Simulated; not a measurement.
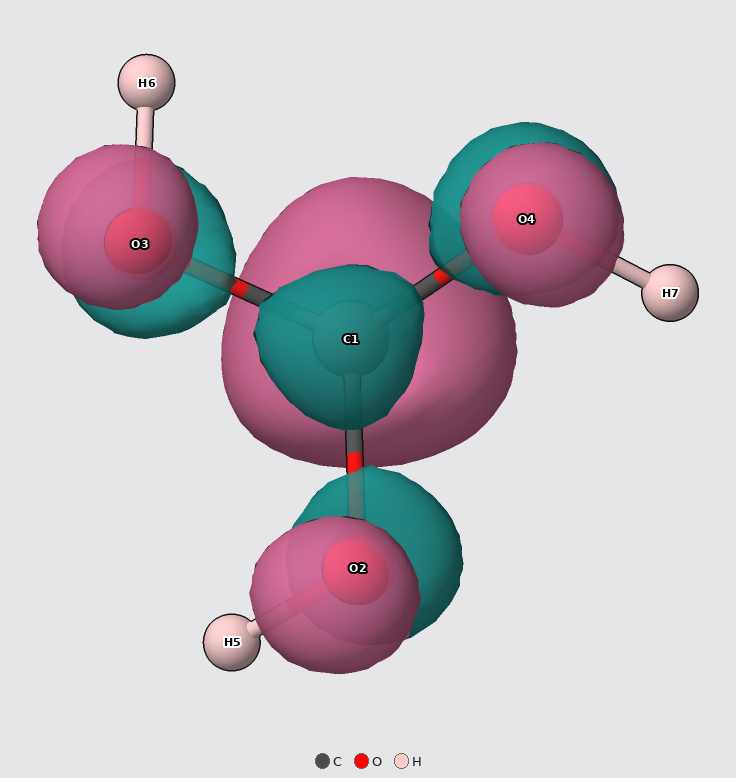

*CH₃O₃ (SMILES O[C](O)O) (doublet). The HOMO (α) at ±0.2 Å⁻³ᐟ² (teal and pink are the two phases), seen across its widest extent.*

Geometry: PBE0-D3(BJ)/def2-SVP.

Theory: isolated molecule in a Gaussian basis; Kohn-Sham density functional theory, functional PBE0.

```xyz
7

C    -0.5976   -1.3817    2.6179
O    -1.5843   -1.2620    3.5459
O     0.6102   -0.9875    3.1026
O    -0.5499   -2.6303    2.0812
H    -1.5733   -0.3523    3.8650
H     1.2524   -1.0778    2.3893
H    -1.4286   -2.8331    1.7404
```

What is the character of this orbital?

Answer. Its weight (Hirshfeld) is mainly on C1 (about 50 %), O2 (about 15 %), O3 (about 15 %) and O4 (about 15 %). Its energy is −5.16 eV.

Timing: the run behind this (7 atoms in its input) needed 9 s on one thread of Arm Neoverse V2. The host was shared, so the time is rough. The program was a development build.
